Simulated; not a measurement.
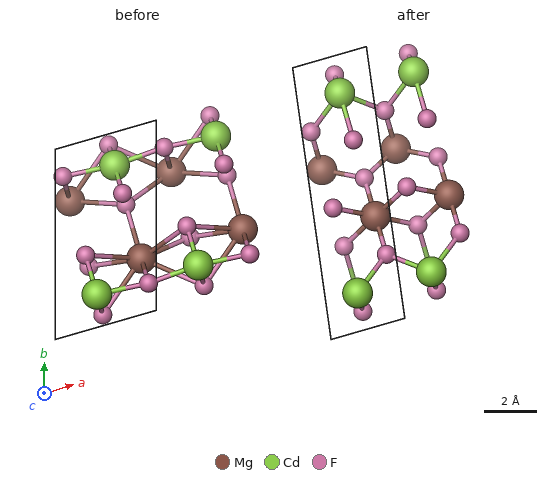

The structure of a crystal of MgCdF4 (a generated structure, set up in Cmc2_1) before (left) and after (right) a relaxation, at one scale.

A ball-and-stick model of the cell of the calculation, repeated 2 × 1 × 1 with one cell outlined, seen along the c axis.

The start is a swapped structure.

Computed with DFT, PAW plane waves, r2SCAN. Set-up: plane-wave cutoff 500 eV; k-point mesh 6 × 6 × 4; occupations fermi dirac; smearing width 0.1026 eV; no spin polarisation; cell and atoms relaxed; force threshold 0.03 eV/Å; at most 60 steps.

Question: Summarise the run.

Answer: Over 30 accepted moves (36 points after the start) the energy falls by 810 meV per atom. With the target pressure of 20 GPa, the enthalpy E + pV changes by −1176 meV per atom. Largest force component: 5.7 eV/Å at the start, 0.0042 eV/Å at the end. Pressure: 21.36 GPa at the start and 20.00 GPa at the end. The line search rejected the trial steps at points 12, 18, 21 of the run, counted from 0. At 3 points the geometry stayed and the basis and grid were re-selected for the new cell (energy shift of 33.4 meV per atom at most each time). The largest moves relative to the cell, 1.11 Å, are those of F atoms. By element the largest moves are F 1.11 Å, Mg 1.02 Å, Cd 0.55 Å. The drawn cell changes as follows: a 4.067 → 2.961 Å (−27.2 %), b 7.337 → 10.587 Å (+44.3 %), c 5.665 → 4.100 Å (−27.6 %), γ 73.9° → 82.0°; the volume changes by −21.7 %. Among the contacts that change: Cd–F 3.908 → 2.132 Å, Cd–F 1.940 → 3.597 Å, F–Mg 2.744 → 3.704 Å, F–Mg 2.723 → 1.877 Å. New near contacts form: Cd–F (3.91 → 2.13 Å). Near contacts open: Cd–F (1.94 → 3.60 Å). Bond angles that change, for instance: F–Cd–F 171.1° → 88.5°, Cd–F–Cd 171.1° → 88.5°, F–Cd–F 95.2° → 152.4°. The space group stays Cmc2_1 (No. 36). The run took 36 min on 2 threads of Arm Neoverse V1 (shared host), peak memory 1.1 GiB.
